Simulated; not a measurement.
## Run report: GeNH$_{3}$ClF$_{3}$, molecular dynamics (part 1 of 3)

The run: molecular dynamics of GeNH$_{3}$ClF$_{3}$. Method and program: RKS PBE/def2-SVP.

It belongs to a series of runs on one base structure; here: dynamics from the highest image of the converged band. Figures and captions count atoms from 1; the log counts them from 0 in places.

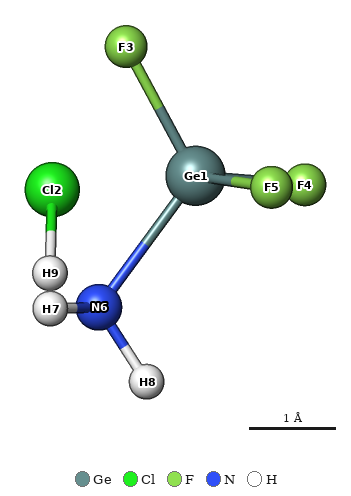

**Figure 1.** The starting structure (ball-and-stick view, seen at a tilt; atoms are numbered from 1 in the order of the input). Sticks mark near contacts. Bond lengths as drawn: Cl–H 1.49 Å, F–Ge 1.73 to 1.75 Å, Ge–N 1.90 Å and H–N 1.03 Å.

Input file
```yaml
crystal:
  periodic: [false, false, false]
  atoms:
    - { symbol: Ge, position_ang: [-0.435449, 0.105225, -0.11454] }
    - { symbol: Cl, position_ang: [0.051335, 0.670561, 2.606832] }
    - { symbol: F, position_ang: [0.917027, -0.952363, 0.076725] }
    - { symbol: F, position_ang: [-0.162865, 1.798588, -0.324869] }
    - { symbol: F, position_ang: [-0.991321, -0.353505, -1.704014] }
    - { symbol: "N", position_ang: [-1.943121, -0.319059, 0.969638] }
    - { symbol: H, position_ang: [-2.226762, -1.304616, 0.855718] }
    - { symbol: H, position_ang: [-2.749663, 0.277319, 0.728099] }
    - { symbol: H, position_ang: [-1.214681, 0.077851, 2.09171] }
basis:
  gaussian: { orbitals: def2-SVP }
hamiltonian:
  xc: pbe
md:
  timestep: 0.5
  n_steps: 200
  ensemble: nve
  temperature: 300.0
  initial_velocities: maxwell_boltzmann
  seed: 8459
```

Machine: 4 threads of Arm Neoverse V1, 24 GiB of memory available, shared host.

Run as:
```bash
dft run input.yaml --threads 4 --pin off --max-ram 5120MiB --backend cpu --events-out ev --progress --plain --runs-dir out
```

The program's output
```
Engine: dft, aarch64-unknown-linux-gnu
Functional definition: PBE
  parameter kappa = 0.804
  parameter beta = 0.06672455060314922
  exchange = pbe_x(kappa = kappa, mu = beta*pi^2/3)
  correlation = pbe_c(beta = beta)
1336 factors; their error is unknown
mean field evaluation 1: about -78682.1250 eV, gradient 7.7e1 eV
mean field evaluation 2: about -78653.9901 eV, gradient 1.5e2 eV
mean field evaluation 4: about -78691.9982 eV, gradient 6.3e0 eV
mean field evaluation 8: about -78692.0970 eV, gradient 1.6e-1 eV
mean field evaluation 16: about -78692.0094 eV, gradient 1.3e-4 eV
mean field -78692.00938068 eV, -2891.8780053803 hartree, gradient 5.8e-5 eV, S^2 0.000000; 0 other end points of the search recorded, 0 dependent functions left out
the calculation of the forces begins
reference -78692.00941232 eV, -2891.8780065430 hartree; 43, 43 occupied and 78, 78 virtual orbitals, 1336 factors
md step     0: t =     0.00 fs  T =   300.0 K  F+E_penalty+E_count = -78692.00938068 eV  E_kin = 0.271446 eV  conserved = -78691.73793468 eV  (27 SCF iters)
these checks for a lower state are left out or cut short: starts, cluster_reference, orbital_swaps, neighbouring_geometries, increment
1336 factors; their error is unknown
mean field -78692.00781077 eV, -2891.8779476870 hartree, gradient 1.8e-5 eV, S^2 0.000000; 0 other end points of the search recorded, 0 dependent functions left out
the calculation of the forces begins
reference -78692.00784243 eV, -2891.8779488505 hartree; 43, 43 occupied and 78, 78 virtual orbitals, 1336 factors
md step     1: t =     0.50 fs  T =   298.3 K  F+E_penalty+E_count = -78692.00781077 eV  E_kin = 0.269894 eV  conserved = -78691.73791711 eV  (30 SCF iters)
[... from here on the SCF iterations and repeated set-up lines of each step are left out, up to the last step ...]
md step     2: t =     1.00 fs  T =   293.9 K  F+E_penalty+E_count = -78692.00375514 eV  E_kin = 0.265885 eV  conserved = -78691.73786999 eV  (30 SCF iters)
md step     3: t =     1.50 fs  T =   287.5 K  F+E_penalty+E_count = -78691.99795427 eV  E_kin = 0.260144 eV  conserved = -78691.73781017 eV  (30 SCF iters)
md step     4: t =     2.00 fs  T =   280.3 K  F+E_penalty+E_count = -78691.99135352 eV  E_kin = 0.253597 eV  conserved = -78691.73775654 eV  (30 SCF iters)
md step     5: t =     2.50 fs  T =   273.1 K  F+E_penalty+E_count = -78691.98480620 eV  E_kin = 0.247083 eV  conserved = -78691.73772351 eV  (30 SCF iters)
md step     6: t =     3.00 fs  T =   266.5 K  F+E_penalty+E_count = -78691.97883803 eV  E_kin = 0.241120 eV  conserved = -78691.73771816 eV  (30 SCF iters)
md step     7: t =     3.50 fs  T =   260.6 K  F+E_penalty+E_count = -78691.97353724 eV  E_kin = 0.235800 eV  conserved = -78691.73773766 eV  (30 SCF iters)
md step     8: t =     4.00 fs  T =   255.1 K  F+E_penalty+E_count = -78691.96860129 eV  E_kin = 0.230831 eV  conserved = -78691.73777011 eV  (30 SCF iters)
md step     9: t =     4.50 fs  T =   249.5 K  F+E_penalty+E_count = -78691.96352656 eV  E_kin = 0.225729 eV  conserved = -78691.73779806 eV  (30 SCF iters)
md step    10: t =     5.00 fs  T =   243.2 K  F+E_penalty+E_count = -78691.95788569 eV  E_kin = 0.220082 eV  conserved = -78691.73780406 eV  (30 SCF iters)
md step    11: t =     5.50 fs  T =   236.3 K  F+E_penalty+E_count = -78691.95160105 eV  E_kin = 0.213823 eV  conserved = -78691.73777796 eV  (30 SCF iters)
md step    12: t =     6.00 fs  T =   229.2 K  F+E_penalty+E_count = -78691.94510110 eV  E_kin = 0.207378 eV  conserved = -78691.73772269 eV  (30 SCF iters)
md step    13: t =     6.50 fs  T =   222.8 K  F+E_penalty+E_count = -78691.93926860 eV  E_kin = 0.201612 eV  conserved = -78691.73765680 eV  (30 SCF iters)
md step    14: t =     7.00 fs  T =   218.3 K  F+E_penalty+E_count = -78691.93515859 eV  E_kin = 0.197551 eV  conserved = -78691.73760735 eV  (30 SCF iters)
md step    15: t =     7.50 fs  T =   216.6 K  F+E_penalty+E_count = -78691.93358169 eV  E_kin = 0.195983 eV  conserved = -78691.73759853 eV  (30 SCF iters)
md step    16: t =     8.00 fs  T =   217.8 K  F+E_penalty+E_count = -78691.93473166 eV  E_kin = 0.197091 eV  conserved = -78691.73764032 eV  (30 SCF iters)
md step    17: t =     8.50 fs  T =   221.4 K  F+E_penalty+E_count = -78691.93803801 eV  E_kin = 0.200316 eV  conserved = -78691.73772242 eV  (30 SCF iters)
md step    18: t =     9.00 fs  T =   226.0 K  F+E_penalty+E_count = -78691.94232604 eV  E_kin = 0.204507 eV  conserved = -78691.73781884 eV  (29 SCF iters)
md step    19: t =     9.50 fs  T =   230.2 K  F+E_penalty+E_count = -78691.94621444 eV  E_kin = 0.208315 eV  conserved = -78691.73789936 eV  (31 SCF iters)
md step    20: t =    10.00 fs  T =   232.8 K  F+E_penalty+E_count = -78691.94857838 eV  E_kin = 0.210637 eV  conserved = -78691.73794122 eV  (30 SCF iters)
md step    21: t =    10.50 fs  T =   233.2 K  F+E_penalty+E_count = -78691.94890126 eV  E_kin = 0.210966 eV  conserved = -78691.73793502 eV  (30 SCF iters)
md step    22: t =    11.00 fs  T =   231.6 K  F+E_penalty+E_count = -78691.94741274 eV  E_kin = 0.209527 eV  conserved = -78691.73788594 eV  (31 SCF iters)
md step    23: t =    11.50 fs  T =   229.0 K  F+E_penalty+E_count = -78691.94499474 eV  E_kin = 0.207183 eV  conserved = -78691.73781135 eV  (31 SCF iters)
md step    24: t =    12.00 fs  T =   226.7 K  F+E_penalty+E_count = -78691.94289569 eV  E_kin = 0.205160 eV  conserved = -78691.73773594 eV  (31 SCF iters)
md step    25: t =    12.50 fs  T =   226.2 K  F+E_penalty+E_count = -78691.94233047 eV  E_kin = 0.204643 eV  conserved = -78691.73768787 eV  (31 SCF iters)
md step    26: t =    13.00 fs  T =   228.1 K  F+E_penalty+E_count = -78691.94406140 eV  E_kin = 0.206375 eV  conserved = -78691.73768645 eV  (31 SCF iters)
md step    27: t =    13.50 fs  T =   232.5 K  F+E_penalty+E_count = -78691.94810651 eV  E_kin = 0.210371 eV  conserved = -78691.73773545 eV  (32 SCF iters)
md step    28: t =    14.00 fs  T =   238.6 K  F+E_penalty+E_count = -78691.95369750 eV  E_kin = 0.215879 eV  conserved = -78691.73781834 eV  (31 SCF iters)
md step    29: t =    14.50 fs  T =   245.0 K  F+E_penalty+E_count = -78691.95954668 eV  E_kin = 0.221644 eV  conserved = -78691.73790293 eV  (31 SCF iters)
md step    30: t =    15.00 fs  T =   250.2 K  F+E_penalty+E_count = -78691.96434442 eV  E_kin = 0.226389 eV  conserved = -78691.73795508 eV  (31 SCF iters)
md step    31: t =    15.50 fs  T =   253.5 K  F+E_penalty+E_count = -78691.96728357 eV  E_kin = 0.229330 eV  conserved = -78691.73795336 eV  (31 SCF iters)
md step    32: t =    16.00 fs  T =   254.7 K  F+E_penalty+E_count = -78691.96838070 eV  E_kin = 0.230481 eV  conserved = -78691.73789949 eV  (31 SCF iters)
md step    33: t =    16.50 fs  T =   254.9 K  F+E_penalty+E_count = -78691.96844805 eV  E_kin = 0.230631 eV  conserved = -78691.73781735 eV  (32 SCF iters)
md step    34: t =    17.00 fs  T =   255.3 K  F+E_penalty+E_count = -78691.96873625 eV  E_kin = 0.230997 eV  conserved = -78691.73773944 eV  (31 SCF iters)
md step    35: t =    17.50 fs  T =   257.2 K  F+E_penalty+E_count = -78691.97043279 eV  E_kin = 0.232739 eV  conserved = -78691.73769412 eV  (31 SCF iters)
md step    36: t =    18.00 fs  T =   261.4 K  F+E_penalty+E_count = -78691.97424514 eV  E_kin = 0.236555 eV  conserved = -78691.73769027 eV  (31 SCF iters)
md step    37: t =    18.50 fs  T =   268.1 K  F+E_penalty+E_count = -78691.98025620 eV  E_kin = 0.242538 eV  conserved = -78691.73771841 eV  (30 SCF iters)
md step    38: t =    19.00 fs  T =   276.6 K  F+E_penalty+E_count = -78691.98806394 eV  E_kin = 0.250305 eV  conserved = -78691.73775864 eV  (31 SCF iters)
md step    39: t =    19.50 fs  T =   286.6 K  F+E_penalty+E_count = -78691.99708167 eV  E_kin = 0.259289 eV  conserved = -78691.73779283 eV  (31 SCF iters)
md step    40: t =    20.00 fs  T =   297.3 K  F+E_penalty+E_count = -78692.00681450 eV  E_kin = 0.269001 eV  conserved = -78691.73781352 eV  (31 SCF iters)
md step    41: t =    20.50 fs  T =   308.5 K  F+E_penalty+E_count = -78692.01697651 eV  E_kin = 0.279151 eV  conserved = -78691.73782564 eV  (32 SCF iters)
md step    42: t =    21.00 fs  T =   320.0 K  F+E_penalty+E_count = -78692.02741874 eV  E_kin = 0.289577 eV  conserved = -78691.73784187 eV  (30 SCF iters)
md step    43: t =    21.50 fs  T =   331.6 K  F+E_penalty+E_count = -78692.03793455 eV  E_kin = 0.300059 eV  conserved = -78691.73787546 eV  (31 SCF iters)
md step    44: t =    22.00 fs  T =   342.7 K  F+E_penalty+E_count = -78692.04805530 eV  E_kin = 0.310122 eV  conserved = -78691.73793296 eV  (31 SCF iters)
md step    45: t =    22.50 fs  T =   352.5 K  F+E_penalty+E_count = -78692.05694865 eV  E_kin = 0.318939 eV  conserved = -78691.73800949 eV  (31 SCF iters)
md step    46: t =    23.00 fs  T =   359.6 K  F+E_penalty+E_count = -78692.06349465 eV  E_kin = 0.325407 eV  conserved = -78691.73808783 eV  (31 SCF iters)
md step    47: t =    23.50 fs  T =   363.0 K  F+E_penalty+E_count = -78692.06655410 eV  E_kin = 0.328413 eV  conserved = -78691.73814103 eV  (31 SCF iters)
md step    48: t =    24.00 fs  T =   361.7 K  F+E_penalty+E_count = -78692.06537495 eV  E_kin = 0.327232 eV  conserved = -78691.73814257 eV  (31 SCF iters)
md step    49: t =    24.50 fs  T =   355.8 K  F+E_penalty+E_count = -78692.05999698 eV  E_kin = 0.321920 eV  conserved = -78691.73807717 eV  (30 SCF iters)
md step    50: t =    25.00 fs  T =   346.5 K  F+E_penalty+E_count = -78692.05147677 eV  E_kin = 0.313525 eV  conserved = -78691.73795188 eV  (30 SCF iters)
md step    51: t =    25.50 fs  T =   336.0 K  F+E_penalty+E_count = -78692.04177653 eV  E_kin = 0.303980 eV  conserved = -78691.73779702 eV  (31 SCF iters)
md step    52: t =    26.00 fs  T =   326.7 K  F+E_penalty+E_count = -78692.03329442 eV  E_kin = 0.295636 eV  conserved = -78691.73765817 eV  (30 SCF iters)
md step    53: t =    26.50 fs  T =   321.2 K  F+E_penalty+E_count = -78692.02817825 eV  E_kin = 0.290602 eV  conserved = -78691.73757613 eV  (30 SCF iters)
md step    54: t =    27.00 fs  T =   320.6 K  F+E_penalty+E_count = -78692.02769424 eV  E_kin = 0.290122 eV  conserved = -78691.73757249 eV  (30 SCF iters)
md step    55: t =    27.50 fs  T =   325.2 K  F+E_penalty+E_count = -78692.03188658 eV  E_kin = 0.294244 eV  conserved = -78691.73764269 eV  (30 SCF iters)
md step    56: t =    28.00 fs  T =   333.6 K  F+E_penalty+E_count = -78692.03963663 eV  E_kin = 0.301877 eV  conserved = -78691.73775995 eV  (30 SCF iters)
md step    57: t =    28.50 fs  T =   343.9 K  F+E_penalty+E_count = -78692.04907428 eV  E_kin = 0.311190 eV  conserved = -78691.73788462 eV  (30 SCF iters)
md step    58: t =    29.00 fs  T =   353.9 K  F+E_penalty+E_count = -78692.05819403 eV  E_kin = 0.320216 eV  conserved = -78691.73797771 eV  (32 SCF iters)
md step    59: t =    29.50 fs  T =   361.9 K  F+E_penalty+E_count = -78692.06547544 eV  E_kin = 0.327464 eV  conserved = -78691.73801158 eV  (31 SCF iters)
md step    60: t =    30.00 fs  T =   367.3 K  F+E_penalty+E_count = -78692.07032391 eV  E_kin = 0.332346 eV  conserved = -78691.73797838 eV  (31 SCF iters)
md step    61: t =    30.50 fs  T =   370.6 K  F+E_penalty+E_count = -78692.07320679 eV  E_kin = 0.335317 eV  conserved = -78691.73789015 eV  (32 SCF iters)
md step    62: t =    31.00 fs  T =   373.2 K  F+E_penalty+E_count = -78692.07547215 eV  E_kin = 0.337698 eV  conserved = -78691.73777404 eV  (32 SCF iters)
md step    63: t =    31.50 fs  T =   377.2 K  F+E_penalty+E_count = -78692.07892961 eV  E_kin = 0.341267 eV  conserved = -78691.73766255 eV  (32 SCF iters)
md step    64: t =    32.00 fs  T =   384.3 K  F+E_penalty+E_count = -78692.08533189 eV  E_kin = 0.347746 eV  conserved = -78691.73758624 eV  (33 SCF iters)
md step    65: t =    32.50 fs  T =   396.0 K  F+E_penalty+E_count = -78692.09588626 eV  E_kin = 0.358319 eV  conserved = -78691.73756677 eV  (32 SCF iters)
md step    66: t =    33.00 fs  T =   412.6 K  F+E_penalty+E_count = -78692.11090159 eV  E_kin = 0.373287 eV  conserved = -78691.73761422 eV  (32 SCF iters)
md step    67: t =    33.50 fs  T =   433.1 K  F+E_penalty+E_count = -78692.12963000 eV  E_kin = 0.391906 eV  conserved = -78691.73772357 eV  (31 SCF iters)
md step    68: t =    34.00 fs  T =   455.9 K  F+E_penalty+E_count = -78692.15034456 eV  E_kin = 0.412467 eV  conserved = -78691.73787774 eV  (31 SCF iters)
md step    69: t =    34.50 fs  T =   478.1 K  F+E_penalty+E_count = -78692.17064763 eV  E_kin = 0.432603 eV  conserved = -78691.73804443 eV  (32 SCF iters)
md step    70: t =    35.00 fs  T =   497.1 K  F+E_penalty+E_count = -78692.18800003 eV  E_kin = 0.449819 eV  conserved = -78691.73818063 eV  (31 SCF iters)
md step    71: t =    35.50 fs  T =   510.8 K  F+E_penalty+E_count = -78692.20039680 eV  E_kin = 0.462154 eV  conserved = -78691.73824237 eV  (32 SCF iters)
md step    72: t =    36.00 fs  T =   518.2 K  F+E_penalty+E_count = -78692.20704679 eV  E_kin = 0.468849 eV  conserved = -78691.73819739 eV  (30 SCF iters)
md step    73: t =    36.50 fs  T =   520.3 K  F+E_penalty+E_count = -78692.20884445 eV  E_kin = 0.470803 eV  conserved = -78691.73804123 eV  (31 SCF iters)
md step    74: t =    37.00 fs  T =   520.1 K  F+E_penalty+E_count = -78692.20838203 eV  E_kin = 0.470568 eV  conserved = -78691.73781428 eV  (30 SCF iters)
md step    75: t =    37.50 fs  T =   521.3 K  F+E_penalty+E_count = -78692.20930030 eV  E_kin = 0.471705 eV  conserved = -78691.73759538 eV  (30 SCF iters)
md step    76: t =    38.00 fs  T =   527.8 K  F+E_penalty+E_count = -78692.21504497 eV  E_kin = 0.477568 eV  conserved = -78691.73747738 eV  (30 SCF iters)
md step    77: t =    38.50 fs  T =   541.5 K  F+E_penalty+E_count = -78692.22745195 eV  E_kin = 0.489932 eV  conserved = -78691.73751976 eV  (30 SCF iters)
md step    78: t =    39.00 fs  T =   561.6 K  F+E_penalty+E_count = -78692.24587341 eV  E_kin = 0.508165 eV  conserved = -78691.73770845 eV  (31 SCF iters)
md step    79: t =    39.50 fs  T =   585.1 K  F+E_penalty+E_count = -78692.26740757 eV  E_kin = 0.529448 eV  conserved = -78691.73795959 eV  (31 SCF iters)
md step    80: t =    40.00 fs  T =   607.9 K  F+E_penalty+E_count = -78692.28817156 eV  E_kin = 0.550005 eV  conserved = -78691.73816628 eV  (30 SCF iters)
md step    81: t =    40.50 fs  T =   626.3 K  F+E_penalty+E_count = -78692.30492777 eV  E_kin = 0.566673 eV  conserved = -78691.73825451 eV  (31 SCF iters)
md step    82: t =    41.00 fs  T =   638.8 K  F+E_penalty+E_count = -78692.31623657 eV  E_kin = 0.578027 eV  conserved = -78691.73821005 eV  (30 SCF iters)
md step    83: t =    41.50 fs  T =   646.1 K  F+E_penalty+E_count = -78692.32271299 eV  E_kin = 0.584643 eV  conserved = -78691.73806969 eV  (30 SCF iters)
md step    84: t =    42.00 fs  T =   650.5 K  F+E_penalty+E_count = -78692.32649467 eV  E_kin = 0.588601 eV  conserved = -78691.73789323 eV  (30 SCF iters)
md step    85: t =    42.50 fs  T =   654.9 K  F+E_penalty+E_count = -78692.33032371 eV  E_kin = 0.592586 eV  conserved = -78691.73773763 eV  (30 SCF iters)
md step    86: t =    43.00 fs  T =   662.0 K  F+E_penalty+E_count = -78692.33664198 eV  E_kin = 0.598999 eV  conserved = -78691.73764345 eV  (31 SCF iters)
md step    87: t =    43.50 fs  T =   673.4 K  F+E_penalty+E_count = -78692.34694050 eV  E_kin = 0.609312 eV  conserved = -78691.73762876 eV  (31 SCF iters)
md step    88: t =    44.00 fs  T =   689.4 K  F+E_penalty+E_count = -78692.36145646 eV  E_kin = 0.623764 eV  conserved = -78691.73769230 eV  (30 SCF iters)
md step    89: t =    44.50 fs  T =   708.8 K  F+E_penalty+E_count = -78692.37919590 eV  E_kin = 0.641381 eV  conserved = -78691.73781448 eV  (30 SCF iters)
md step    90: t =    45.00 fs  T =   729.7 K  F+E_penalty+E_count = -78692.39823116 eV  E_kin = 0.660264 eV  conserved = -78691.73796673 eV  (30 SCF iters)
md step    91: t =    45.50 fs  T =   749.4 K  F+E_penalty+E_count = -78692.41617748 eV  E_kin = 0.678064 eV  conserved = -78691.73811319 eV  (31 SCF iters)
md step    92: t =    46.00 fs  T =   765.4 K  F+E_penalty+E_count = -78692.43078047 eV  E_kin = 0.692565 eV  conserved = -78691.73821546 eV  (30 SCF iters)
md step    93: t =    46.50 fs  T =   776.2 K  F+E_penalty+E_count = -78692.44053897 eV  E_kin = 0.702303 eV  conserved = -78691.73823642 eV  (31 SCF iters)
md step    94: t =    47.00 fs  T =   781.5 K  F+E_penalty+E_count = -78692.44528448 eV  E_kin = 0.707136 eV  conserved = -78691.73814877 eV  (30 SCF iters)
md step    95: t =    47.50 fs  T =   783.2 K  F+E_penalty+E_count = -78692.44656557 eV  E_kin = 0.708611 eV  conserved = -78691.73795499 eV  (30 SCF iters)
md step    96: t =    48.00 fs  T =   784.5 K  F+E_penalty+E_count = -78692.44755117 eV  E_kin = 0.709844 eV  conserved = -78691.73770720 eV  (30 SCF iters)
md step    97: t =    48.50 fs  T =   789.8 K  F+E_penalty+E_count = -78692.45216216 eV  E_kin = 0.714653 eV  conserved = -78691.73750906 eV  (31 SCF iters)
md step    98: t =    49.00 fs  T =   802.4 K  F+E_penalty+E_count = -78692.46347558 eV  E_kin = 0.726008 eV  conserved = -78691.73746753 eV  (30 SCF iters)
md step    99: t =    49.50 fs  T =   822.8 K  F+E_penalty+E_count = -78692.48212837 eV  E_kin = 0.744509 eV  conserved = -78691.73761952 eV  (30 SCF iters)
md step   100: t =    50.00 fs  T =   848.7 K  F+E_penalty+E_count = -78692.50579678 eV  E_kin = 0.767904 eV  conserved = -78691.73789247 eV  (30 SCF iters)
md step   101: t =    50.50 fs  T =   875.4 K  F+E_penalty+E_count = -78692.53027283 eV  E_kin = 0.792120 eV  conserved = -78691.73815253 eV  (30 SCF iters)
md step   102: t =    51.00 fs  T =   898.7 K  F+E_penalty+E_count = -78692.55148101 eV  E_kin = 0.813192 eV  conserved = -78691.73828859 eV  (30 SCF iters)
md step   103: t =    51.50 fs  T =   916.1 K  F+E_penalty+E_count = -78692.56718587 eV  E_kin = 0.828917 eV  conserved = -78691.73826842 eV  (30 SCF iters)
md step   104: t =    52.00 fs  T =   927.7 K  F+E_penalty+E_count = -78692.57755001 eV  E_kin = 0.839419 eV  conserved = -78691.73813150 eV  (30 SCF iters)
md step   105: t =    52.50 fs  T =   935.7 K  F+E_penalty+E_count = -78692.58458456 eV  E_kin = 0.846635 eV  conserved = -78691.73794996 eV  (30 SCF iters)
md step   106: t =    53.00 fs  T =   943.0 K  F+E_penalty+E_count = -78692.59105676 eV  E_kin = 0.853265 eV  conserved = -78691.73779140 eV  (30 SCF iters)
```

Time and hardware: the PBE/def2-SVP dynamics run behind this (9 atoms in its input) took 4.3 min of wall time on 4 threads of Arm Neoverse V1. The machine was shared, so the time is rough. The program was a development build.
